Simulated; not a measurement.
# Random alloy of the zinc-blende GaP-GaAs line, x = 0.25 (64 atoms), relaxed: mesh and functional compared

Which bonds does the relaxation leave, and how do the Kohn-Sham gap, forces and pressure change with k-mesh and functional?

Calculated with an electronic-structure code: Kohn-Sham DFT, PBE, PAW (set soft_2), plane waves; cutoff 420 eV, Γ point, fermi-dirac smearing of 0.025 eV.

**The cell**

The cell holds 64 atoms: 32 Ga, 24 P and 8 As. Its edges and angles: a = 11.140 Å, b = 11.140 Å, c = 11.140 Å, α = 90.0°, β = 90.0°, γ = 90.0°. It derives from GaP (zinc-blende GaP-GaAs) and GaAs, repeated 2×2×2. Zinc-blende GaP-GaAs: 64 atoms, 8 of 32 P sites given to As at random, cell and internal coordinates interpolated linearly between the end members (Vegard's rule); not relaxed, displaced by a Gaussian of 0.02 Å. Lattice constants are starting values near those of PBE.

Cell and atoms were relaxed with PBE. The walk converged after 4 steps by the program's count, with a largest force component of 0.00266 eV/Å; it began at an r.m.s. force component of 0.34 eV/Å. The edges went from 11.140, 11.140, 11.140 to 11.143, 11.143, 11.143 Å, and the volume from 21.601 to 21.619 Å³ an atom (+0.1 %).

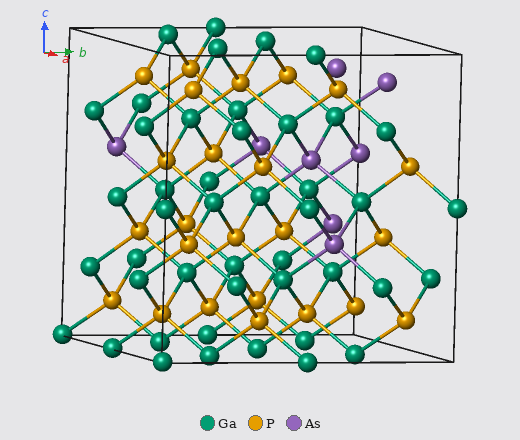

The relaxed cell. Bonds to atoms that aren't drawn are left out. Some periodic images of atoms are drawn too.

The input of the reference single point:

```yaml
crystal:
  lattice:
    - [11.14338, -8.0e-05, -0.00014]
    - [-8.0e-05, 11.1431, -0.00021]
    - [-0.00014, -0.00021, 11.14255]
  atoms:
    - { symbol: Ga, position: [0.99659, 0.00448, 0.00372] }
    - { symbol: P, position: [0.12512, 0.12745, 0.12506] }
    - { symbol: Ga, position: [0.00013, 0.25022, 0.24983] }
    - { symbol: P, position: [0.12612, 0.37404, 0.37283] }
    [... 58 atom lines left out ...]
    - { symbol: Ga, position: [0.74883, 0.75655, 0.49936] }
    - { symbol: P, position: [0.87285, 0.87752, 0.6252] }
kpoints:
  mp_grid: { grid: [1, 1, 1] }
hamiltonian:
  xc: pbe
scf:
  occupations: { method: fermi_dirac, width: 0.025 }
output:
  forces: true
  stress: true
  populations: true
  dos:
    method: { smearing: { sigma: 0.08 } }
    de: 0.05
    projected: { site_lists: { As: [As], Ga: [Ga], P: [P] } }
  eigenvalues: true
  write_density: true
  write_potential: true
  volumetric_format: npy
```

**Bonds after relaxation**

Bonds by pair of elements; cutoffs follow the first minimum of g(r), held within bounds set by covalent radii, and pairs that aren't listed don't count as bonded:

| pair A-B | cutoff (Å) | bonds | mean length (Å) | spread (Å) | shortest (Å) | B about A | A about B |
| --- | --- | --- | --- | --- | --- | --- | --- |
| Ga-P | 2.83 | 96 | 2.40 | 0.007 | 2.38 | 3 | 4 |
| Ga-As | 2.88 | 32 | 2.46 | 0.006 | 2.45 | 1 | 4 |

How many atoms have how many bonded neighbours:

| element | mean | 4 |
| --- | --- | --- |
| As | 4 | 8 |
| Ga | 4 | 32 |
| P | 4 | 24 |

**Levels of theory**

Single points at the relaxed geometry:

| functional | k-mesh | Kohn-Sham gap (eV) | pressure (GPa) | r.m.s. force component (eV/Å) | SCF cycles | time |
| --- | --- | --- | --- | --- | --- | --- |
| PBE | 1×1×1 | 1.138 | 0.00 | 0.001 | 9 | 24 s |
| PBE | 2×2×2 | 1.152 | -0.30 | 0.010 | 8 | 3.7 min |
| HSE06 | 1×1×1 | 2.100 | -1.93 | 0.013 | 24 | 6.7 min |
| r2SCAN | 1×1×1 | 1.633 | -2.50 | 0.015 | 9 | 60 s |
| PBEsol | 1×1×1 | 1.060 | -2.86 | 0.007 | 8 | 23 s |

The gap is that between the highest filled and lowest empty Kohn-Sham level on the run's k-points. Cutoffs: 420 eV for PBE, HSE06 and PBEsol; 500 eV for r2SCAN. Times come from shared hosts and are rough.

**Findings**

The Kohn-Sham gap is 1.14 eV with PBE on the 1×1×1 mesh and 1.15 eV on 2×2×2. On the 1×1×1 mesh HSE06 changes the gap by +0.96 eV against PBE. Carrying that shift over to the 2×2×2 mesh gives 1.15 + 0.96 = 2.11 eV, an estimate that takes the shift to be alike at all k-points. On the reference's mesh the gap changes with r2SCAN by +0.49 eV and PBEsol by -0.08 eV. Against the reference the pressure changes with HSE06 by -1.9 GPa, r2SCAN by -2.5 GPa and PBEsol by -2.9 GPa; a negative change means a smaller volume than PBE would take. The denser mesh moves the energy by -79.5 meV/atom and the pressure by -0.30 GPa, so the reference mesh, on which the relaxation ran, isn't converged.

Limits: All single points share the geometry relaxed with PBE. One random arrangement of the atoms on their sites. In some runs the program notes that it cut back its work space to fit the memory limit, the exchange threshold is loose for the stress and the SCF threshold is loose for the stress. Spin–orbit coupling is left out; it splits the top valence bands of compounds with Ge, As, Se, Sb or Te and narrows their gaps.

Measured cost of this study's runs, whether or not they are used above (Ga4AsP3, 64 atoms), all on 4 threads of Arm Neoverse V1, shared host:

| run | level | k-mesh | cutoff | wall time |
| --- | --- | --- | --- | --- |
| SCF | PBE | 1×1×1 | 420 eV | 15 s |
| cell relaxation | PBE | 1×1×1 | 420 eV | 68 s |
| SCF and DOS | PBE | 1×1×1 | 420 eV | 24 s |
| SCF and DOS | PBE | 2×2×2 | 420 eV | 3.7 min |
| SCF and DOS | HSE06 | 1×1×1 | 420 eV | 6.7 min |
| SCF and DOS | r2SCAN | 1×1×1 | 500 eV | 60 s |
| SCF and DOS | PBEsol | 1×1×1 | 420 eV | 23 s |

[Logs are printed without paths, hosts, clocks, repeated set-up lines and the standing remarks that a program may print on its own settings, such as how far it seeks lower states.]

[Hosts, paths, dates, database ids (printed as entryN), source tags and the programs' standing remarks are cut or masked in the printed files.]
